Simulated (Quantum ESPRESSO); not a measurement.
# Band structure of P

A single layer of P with a rectangular cell, 2.1 Å from its lowest to its highest nuclei, a = 4.627 Å and b = 3.304 Å in the plane. The plot shows bands taken from a PBE calculation by Quantum ESPRESSO (a plane-wave cutoff of 490 eV). Dots are the computed points. Zero is the top of the valence band.

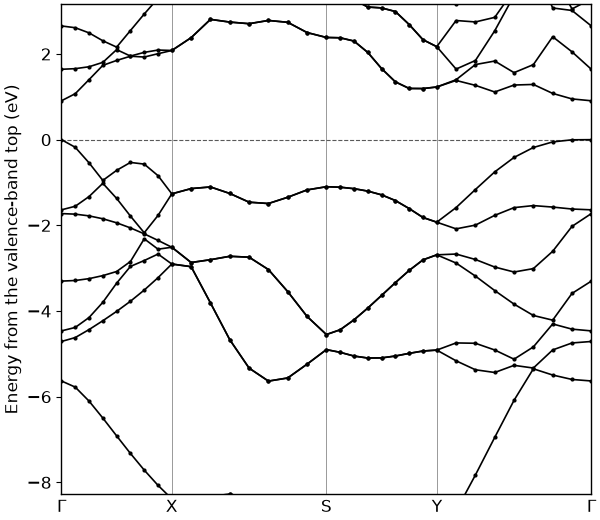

Both band edges lie at Γ on this path. The smallest gap on the path, 0.91 eV, is a vertical one to within 0.01 eV. PBE as a rule gives too small a gap, so the measured one is probably larger.

Measured cost of this study's runs, whether or not they are used above (Quantum ESPRESSO's pw.x, PBE, P, 4 atoms, cutoff 36 Ry), all on 8 MPI ranks of Arm Neoverse V1, shared host:

| run | k-mesh | wall time |
| --- | --- | --- |
| SCF | 8×10×1 | 7.8 s |
| bands at fixed density | – | 3.7 s |

Each time is that of one step. Some steps read the files of earlier runs, which need not all be listed here.

[This study's Quantum ESPRESSO runs used version 7.5.]
